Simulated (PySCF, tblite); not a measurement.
# C4H13AsSi2: geometry, infrared bands and NMR shifts

What infrared bands and NMR shifts should C4H13AsSi2 (`C=CC[SiH2][As](C)[SiH3]`) show?

Programs: tblite 0.8.0 and PySCF 2.14.0, with density-fitted response routines of our own. Each step states its level of theory. These are calculated values for one molecule in the gas phase, unless marked as measured. Atoms are numbered from 0 throughout.

### 1 The starting structure

20 atoms, charge 0, multiplicity 1; geometry from: force field or distance geometry start.

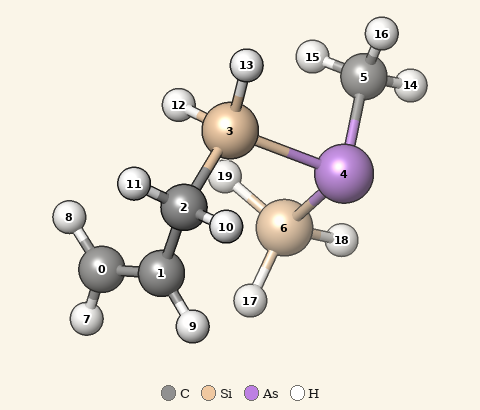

The starting geometry (carbon grey, silicon light orange, arsenic purple, hydrogen white), atoms numbered.

### 2 Relaxing the molecule with GFN2-xTB

The job: settings as JSON, then the geometry in Å.

```
{"job": {"kind": "relax", "xc": "GFN2-xTB", "basis": "xTB"}, "charge": 0, "multiplicity": 1}
C      2.711600     0.130000    -0.764100
C      2.230500     0.385300     0.454400
C      1.613800    -0.696500     1.305000
Si    -0.092100    -1.149000     0.642000
As    -1.545600     0.648500     0.843700
C     -3.051000    -0.335500     0.016300
Si    -0.882600     1.579200    -1.195000
H      3.171100     0.932900    -1.334700
H      2.630600    -0.861100    -1.199600
H      2.338800     1.377000     0.884400
H      1.482200    -0.325800     2.340000
H      2.250800    -1.596500     1.323100
H      0.001100    -1.591300    -0.740300
H     -0.613900    -2.267800     1.454200
H     -3.857500     0.388000    -0.238500
H     -2.721300    -0.863100    -0.887800
H     -3.435100    -1.072700     0.749600
H      0.394000     2.274800    -1.018800
H     -1.905800     2.535100    -1.636200
H     -0.724600     0.519100    -2.193900
```

Launch:

```sh
> OMP_NUM_THREADS=1 python probes_run.py task.json out
```

One launch serves the whole session: the jobs run in the order shown.

Output:

```text
step      E/eV     max force
  0    -570.89664    0.961
  1    -570.94631    0.664
  2    -570.97174    0.428
  3    -570.98136    0.239
  4    -570.98949    0.208
  5    -570.99448    0.198
  6    -570.99992    0.239
  7    -571.00558    0.196
  8    -571.01108    0.193
  9    -571.01567    0.214
 10    -571.01937    0.171
 11    -571.02246    0.133
 12    -571.02517    0.140
 13    -571.02779    0.131
 14    -571.03057    0.170
 15    -571.03352    0.149
 16    -571.03652    0.157
 17    -571.03940    0.148
 18    -571.04198    0.141
 19    -571.04431    0.137
 20    -571.04648    0.109
 21    -571.04850    0.098
 22    -571.05040    0.101
 23    -571.05222    0.110
 24    -571.05387    0.097
 25    -571.05531    0.084
 26    -571.05667    0.085
 27    -571.05810    0.101
 28    -571.05962    0.097
 29    -571.06100    0.069
 30    -571.06202    0.071
 31    -571.06276    0.088
 32    -571.06348    0.090
 33    -571.06436    0.074
 34    -571.06542    0.078
 35    -571.06658    0.088
 36    -571.06779    0.092
 37    -571.06904    0.097
 38    -571.07025    0.086
 39    -571.07133    0.072
 40    -571.07226    0.071
 41    -571.07319    0.083
 42    -571.07437    0.089
 43    -571.07586    0.093
 44    -571.07740    0.091
 45    -571.07865    0.085
 46    -571.07959    0.076
 47    -571.08038    0.070
 48    -571.08095    0.092
 49    -571.08173    0.078
 50    -571.08234    0.051
 51    -571.08301    0.052
 52    -571.08346    0.064
 53    -571.08417    0.065
 54    -571.08467    0.060
 55    -571.08517    0.063
 56    -571.08565    0.070
 57    -571.08622    0.064
 58    -571.08681    0.071
 59    -571.08737    0.055
 60    -571.08782    0.042
 61    -571.08823    0.046
 62    -571.08865    0.044
 63    -571.08910    0.050
 64    -571.08956    0.050
 65    -571.08994    0.063
 66    -571.09033    0.059
 67    -571.09074    0.056
 68    -571.09121    0.050
 69    -571.09152    0.044
 70    -571.09180    0.042
 71    -571.09201    0.036
 72    -571.09226    0.039
 73    -571.09255    0.046
 74    -571.09286    0.050
 75    -571.09310    0.050
 76    -571.09332    0.039
 77    -571.09354    0.037
 78    -571.09379    0.040
 79    -571.09404    0.051
 80    -571.09432    0.056
 81    -571.09469    0.047
 82    -571.09517    0.055
 83    -571.09563    0.048
 84    -571.09596    0.037
 85    -571.09621    0.042
 86    -571.09644    0.040
 87    -571.09670    0.042
 88    -571.09689    0.047
 89    -571.09702    0.033
 90    -571.09714    0.026
 91    -571.09725    0.028
 92    -571.09736    0.040
 93    -571.09745    0.037
 94    -571.09753    0.021
 95    -571.09761    0.019
 96    -571.09768    0.026
 97    -571.09779    0.041
 98    -571.09796    0.048
 99    -571.09818    0.046
100    -571.09841    0.040
101    -571.09859    0.035
102    -571.09874    0.035
103    -571.09893    0.050
104    -571.09919    0.056
105    -571.09952    0.056
106    -571.09981    0.034
107    -571.10002    0.032
108    -571.10024    0.043
109    -571.10049    0.046
110    -571.10068    0.039
111    -571.10082    0.029
112    -571.10095    0.033
113    -571.10114    0.052
114    -571.10138    0.051
115    -571.10156    0.026
116    -571.10165    0.014
117    -571.10169    0.017
118    -571.10173    0.021
119    -571.10176    0.017
120    -571.10179    0.011
121    -571.10181    0.013
122    -571.10183    0.010
123    -571.10185    0.010
124    -571.10187    0.011
125    -571.10190    0.008
```

Along the way: (not every step is listed)

```csv
step,energy from step 0 (eV),largest force (eV/Å)
0,0.0000,0.9605
1,-0.0497,0.6641
2,-0.0751,0.4277
3,-0.0847,0.2390
4,-0.0928,0.2076
5,-0.0978,0.1981
6,-0.1033,0.2392
7,-0.1089,0.1956
8,-0.1144,0.1932
19,-0.1477,0.1375
30,-0.1654,0.0709
41,-0.1765,0.0831
52,-0.1868,0.0641
63,-0.1925,0.0503
74,-0.1962,0.0499
85,-0.1996,0.0421
96,-0.2010,0.0263
107,-0.2034,0.0319
118,-0.2051,0.0212
120,-0.2052,0.0112
121,-0.2052,0.0126
122,-0.2052,0.0099
123,-0.2052,0.0104
124,-0.2052,0.0108
125,-0.2053,0.0083
```

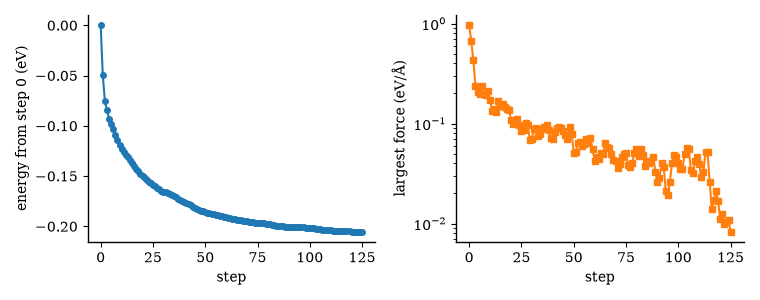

Energy and largest force along the relaxation.

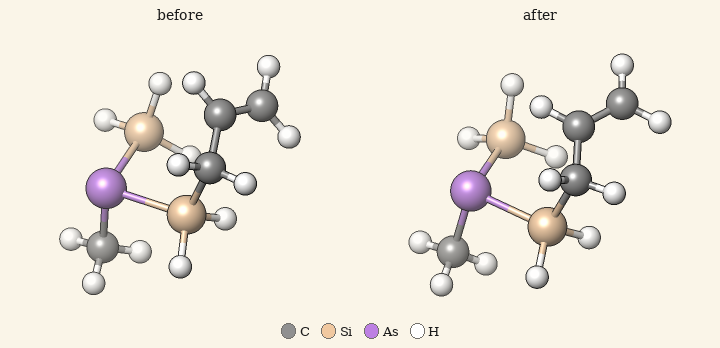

The geometry before (left) and after (right).

Close pairs (by a distance rule), those that changed most:

```csv
bond,before (Å),after (Å),change (Å)
C2–Si3,1.885,1.914,+0.029
C1–C2,1.508,1.482,-0.026
Si3–H12,1.454,1.477,+0.023
C5–H14,1.113,1.090,-0.023
C5–H16,1.108,1.090,-0.018
C2–H10,1.107,1.091,-0.016
C2–H11,1.103,1.088,-0.015
C0–C1,1.335,1.321,-0.013
```

The final coordinates are the input of the step that follows.

### 3 Harmonic vibrations with GFN2-xTB

The job: settings as JSON, then the geometry in Å.

```
{"job": {"kind": "ir", "xc": "GFN2-xTB", "basis": "xTB"}, "charge": 0, "multiplicity": 1}
C      3.018702     0.261185    -0.546415
C      2.140138     0.300573     0.439713
C      1.635166    -0.880479     1.178838
Si    -0.148272    -1.269612     0.601729
As    -1.408237     0.678407     0.710871
C     -3.118049    -0.177602     0.201771
Si    -0.920156     1.576144    -1.378629
H      3.328192     1.145584    -1.076513
H      3.473968    -0.665803    -0.855560
H      1.699262     1.250264     0.735795
H      1.619370    -0.671728     2.249411
H      2.277467    -1.742560     1.010499
H     -0.051826    -1.907320    -0.727165
H     -0.687740    -2.304461     1.507145
H     -3.882994     0.579047     0.024210
H     -3.017879    -0.783037    -0.698831
H     -3.467024    -0.821679     1.009561
H      0.163271     2.561116    -1.291466
H     -2.109484     2.284750    -1.879089
H     -0.549024     0.597889    -2.412240
```

Output:

```text
mode    cm-1     km/mol
  1      27.0      0.16
  2      33.8      0.09
  3      72.2      0.17
  4      87.8      0.20
  5     106.0      0.64
  6     117.6      0.57
  7     157.4      0.63
  8     162.8      1.05
  9     174.8      1.17
 10     258.5      0.57
 11     352.4      1.87
 12     367.0      5.12
 13     410.0     10.01
 14     413.7     30.75
 15     463.7     30.70
 16     470.9     19.77
 17     559.2      3.96
 18     565.5     23.44
 19     596.2     16.42
 20     651.1    349.11
 21     758.4    219.48
 22     778.9    388.42
 23     793.7    156.90
 24     797.0    168.20
 25     806.9    126.78
 26     815.6    244.82
 27     819.6     41.96
 28     828.7    114.92
 29     877.8     14.86
 30     954.3     18.62
 31    1014.8     11.03
 32    1053.9     18.79
 33    1178.3     39.97
 34    1199.8      5.49
 35    1292.6      8.67
 36    1321.2      2.13
 37    1412.4      5.93
 38    1466.5      1.42
 39    1470.7      0.17
 40    1473.1      5.07
 41    1709.0     32.82
 42    2123.8    368.13
 43    2138.2    227.14
 44    2174.8    342.68
 45    2183.1    319.51
 46    2218.4    307.93
 47    2965.8     25.65
 48    2971.0     33.50
 49    2972.1     39.41
 50    2979.5     47.95
 51    2982.3     43.76
 52    3006.5     39.31
 53    3096.4     20.78
 54    3123.1     42.36
```

The strongest bands and the atoms that carry them (share of the mass-weighted mode):

```csv
cm⁻¹,km/mol,atoms
651,349.1,"H12 40 %, H13 38 %"
779,388.4,"H19 25 %, H17 23 %, H18 13 %"
816,244.8,"H13 19 %, H18 16 %, H12 15 %, H19 14 %"
2124,368.1,"H12 61 %, H13 32 %"
2138,227.1,"H13 64 %, H12 33 %"
2175,342.7,H18 94 %
2183,319.5,H19 92 %
2218,307.9,H17 97 %
```

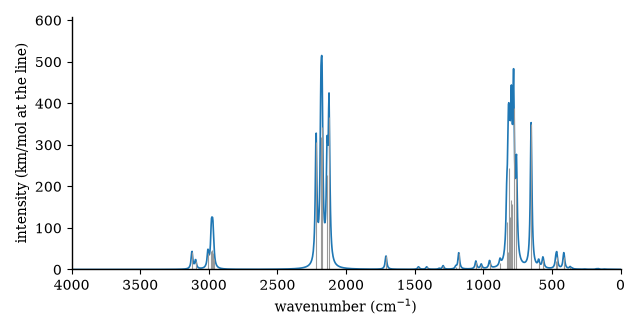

The infrared spectrum from these modes, unscaled. Lines are broadened to a width of 14 cm⁻¹ (Lorentzian).

### 4 Nuclear shieldings: PBE0/pcSseg-1

The job, as its differences from that of step 3:

```diff
@@ -1,2 +1,2 @@
-{"job": {"kind": "ir", "xc": "GFN2-xTB", "basis": "xTB"}, "charge": 0, "multiplicity": 1}
+{"job": {"kind": "nmr", "xc": "PBE0", "basis": "pcSseg-1"}, "charge": 0, "multiplicity": 1}
 C      3.018702     0.261185    -0.546415
```

With the program's defaults for keys left out, this is: GIAO PBE0/pcSseg-1 NMR shielding, non-relativistic, gas phase.

Output:

```text
coarse grid: 73016 points
cycle   1  E = -2974.0502305440  dE = -4.794e-01  |g| = 7.740e-01  |ddm| = 4.061e+00
cycle   2  E = -2974.0430671172  dE =  7.163e-03  |g| = 6.383e-01  |ddm| = 7.894e-01
cycle   3  E = -2974.1041872702  dE = -6.112e-02  |g| = 1.186e-01  |ddm| = 5.528e-01
cycle   4  E = -2974.1073900373  dE = -3.203e-03  |g| = 3.474e-02  |ddm| = 1.565e-01
cycle   5  E = -2974.1077281834  dE = -3.381e-04  |g| = 1.010e-02  |ddm| = 4.509e-02
cycle   6  E = -2974.1077540181  dE = -2.583e-05  |g| = 2.663e-03  |ddm| = 1.074e-02
cycle   7  E = -2974.1077556872  dE = -1.669e-06  |g| = 9.782e-04  |ddm| = 3.050e-03
final grid: 151600 points
cycle   8  E = -2974.1077984432  dE =  1.922e-07  |g| = 1.410e-03  |ddm| = 2.815e-03
cycle   9  E = -2974.1077977016  dE =  7.415e-07  |g| = 2.197e-03  |ddm| = 2.885e-03
cycle  10  E = -2974.1077989420  dE = -1.240e-06  |g| = 2.124e-04  |ddm| = 1.776e-03
cycle  11  E = -2974.1077989535  dE = -1.153e-08  |g| = 1.849e-05  |ddm| = 1.959e-04
cycle  12  E = -2974.1077989536  dE = -9.732e-11  |g| = 6.011e-06  |ddm| = 2.336e-05
converged SCF energy = -2974.1077989536

GIAO shielding tensors (ppm)
atom      isotropic    diamagn.    paramagn.     s11        s22        s33       span
  0 C       66.709     253.543    -186.834    -45.090     87.460    157.757    202.848
  1 C       41.934     259.728    -217.793    -81.599     45.981    161.421    243.020
  2 C      163.183     253.641     -90.458    150.063    158.455    181.030     30.968
  3 Si     374.569     881.973    -507.404    327.747    364.950    431.010    103.263
  4 As    1919.857    2881.765    -961.908   1764.265   1803.916   2191.389    427.124
  5 C      185.320     247.728     -62.409    173.737    188.555    193.667     19.930
  6 Si     418.146     881.407    -463.260    378.654    399.396    476.390     97.736
  7 H       26.534      30.602      -4.067     22.870     25.653     31.079      8.209
  8 H       26.359      31.158      -4.799     22.615     25.555     30.908      8.293
  9 H       25.757      34.664      -8.907     22.096     24.597     30.578      8.483
 10 H       29.856      30.860      -1.003     26.388     27.451     35.730      9.342
 11 H       29.768      31.452      -1.683     25.797     27.702     35.806     10.009
 12 H       27.361      31.193      -3.832     23.661     25.765     32.656      8.995
 13 H       27.027      30.594      -3.567     22.868     25.428     32.786      9.918
 14 H       30.729      28.844       1.885     24.453     27.301     40.431     15.978
 15 H       30.583      30.358       0.225     24.160     28.560     39.029     14.869
 16 H       30.755      29.318       1.437     24.417     27.493     40.355     15.938
 17 H       27.633      30.615      -2.982     23.779     25.441     33.680      9.901
 18 H       27.622      29.894      -2.272     23.380     25.258     34.228     10.848
 19 H       27.641      30.396      -2.755     23.863     25.860     33.201      9.338
```

It took 89 s on 1 thread of Arm Neoverse N1, shared host; peak memory 0.94 GiB.

Shifts follow as δ = σ(reference) − σ, with reference shieldings (ppm) from runs at the same level and on the same kind of geometry: 1H TMS 31.72, 13C TMS 186.9, 29Si TMS 349.2, 75As AsH3 1989. The references are single molecules in the gas phase. Shifts against hydride references such as AlH4− lie on their own scale. Atoms listed in one row are averaged.

```csv
atoms,environment,σ (ppm),δ (ppm)
C1,alkene CH,41.9,145.0
C0,terminal =CH2 carbon,66.7,120.2
C2,allylic sp3 CH2 bonded to Si,163.2,23.7
C5,methyl carbon bonded to As,185.3,1.6
H9,hydrogen on an alkene CH,25.76,5.96
H8,hydrogen on a terminal =CH2 carbon,26.36,5.36
H7,hydrogen on a terminal =CH2 carbon,26.53,5.18
"H12, H13","hydrogen on a silicon bonded to C, As",27.19,4.52
"H17, H18, H19",hydrogen on a silicon bonded to As,27.63,4.08
"H10, H11",hydrogen on an allylic sp3 CH2 bonded to Si,29.81,1.90
"H14, H15, H16",hydrogen on a methyl carbon bonded to As,30.69,1.03
Si3,"silicon bonded to C, As, 2 H",374.6,-25.4
Si6,"silicon bonded to As, 3 H",418.1,-69.0
As4,"arsenic bonded to C, 2 Si",1920,69
```

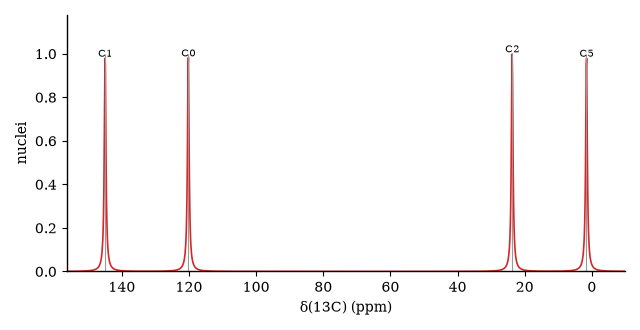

13C lines at the computed shifts, without couplings. Lines are broadened to a width of 0.57 ppm (Lorentzian).

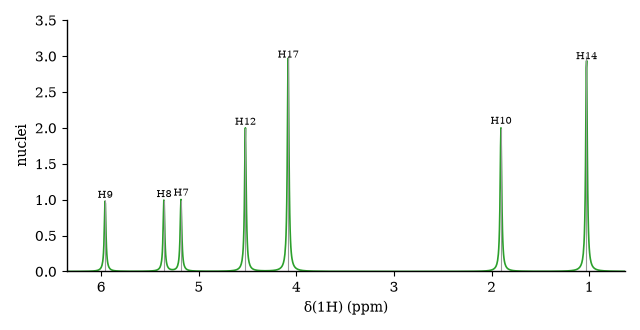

1H lines at the computed shifts, without couplings. Lines are broadened to a width of 0.02 ppm (Lorentzian).

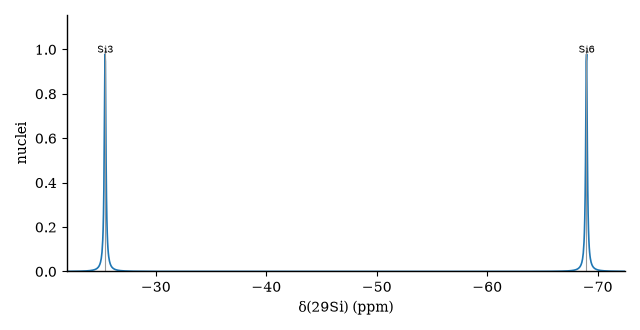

29Si lines at the computed shifts, without couplings. Lines are broadened to a width of 0.17 ppm (Lorentzian).

The run also stored atomic charges by several schemes (e):

```csv
atoms,Mulliken,IAO,Hirshfeld,ESP fit
C0,-0.14,-0.34,-0.11,-0.57
C1,-0.30,-0.13,-0.04,0.10
C2,-0.45,-0.53,-0.16,-0.54
Si3,0.59,0.55,0.26,0.55
As4,-0.50,-0.01,0.03,-0.30
C5,-0.41,-0.59,-0.17,-0.14
Si6,0.42,0.37,0.23,0.39
```

IAO charges:

C0 -0.34; C1 -0.13; C2 -0.53; Si3 0.55; As4 -0.01; C5 -0.59; Si6 0.37; H7 0.15; H8 0.14; H9 0.14; H10 0.16; H11 0.15; H12 -0.12; H13 -0.11; H14 0.16; H15 0.15; H16 0.16; H17 -0.10; H18 -0.10; H19 -0.11

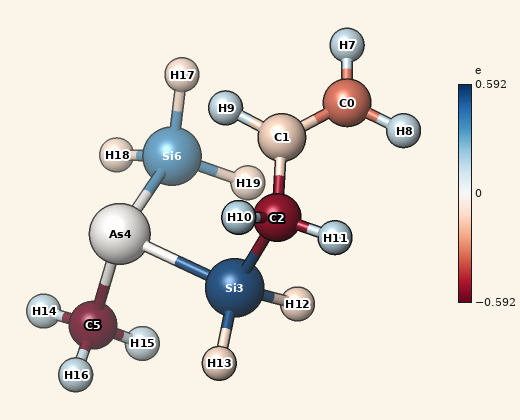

IAO charges, as colours on the atoms.

Mayer bond orders: C0–C1 1.96, C1–C2 1.04, C2–Si3 0.89, Si3–As4 0.91, As4–C5 1.02, As4–Si6 0.90.

### 5 Results

```
                                                              quantity                                         value
                             strongest single infrared mode (GFN2-xTB)                          779 cm⁻¹, 388 km/mol
                                          zero-point energy (GFN2-xTB)                                 91.2 kcal/mol
                                13C shifts against TMS (PBE0/pcSseg-1)                   145.0, 120.2, 23.7, 1.6 ppm
1H shifts against TMS (PBE0/pcSseg-1, means over atoms taken as alike)  5.96, 5.36, 5.18, 4.52, 4.08, 1.90, 1.03 ppm
                               29Si shifts against TMS (PBE0/pcSseg-1)                              -25.4, -69.0 ppm
                              75As shifts against AsH3 (PBE0/pcSseg-1)                                        69 ppm
```

**Reading.** The optimisation took 125 steps and gained 0.205 eV; among the close pairs (by a distance rule), C2–Si3 changed most, from 1.885 to 1.914 Å. All 54 modes are real, so the xTB geometry is a minimum. The strongest single mode, at 779 cm⁻¹, is spread over many atoms; the largest shares are those of H19, H17. Unscaled tight-binding wavenumbers are off by several per cent, some by more. Its intensities can rank the bands wrongly. C1 (alkene CH) lies farthest downfield among carbon, at 145.0 ppm; an sp2 carbon of a C=C bond. The most deshielded hydrogen is H9 (hydrogen on an alkene CH), at 5.96 ppm: olefinic region. At PBE0/pcSseg-1: Shielding is most anisotropic at As4 (span 427 ppm, paramagnetic term -962 ppm). Spin-orbit coupling is left out, which matters for shieldings and couplings at and beside the heavy atoms.
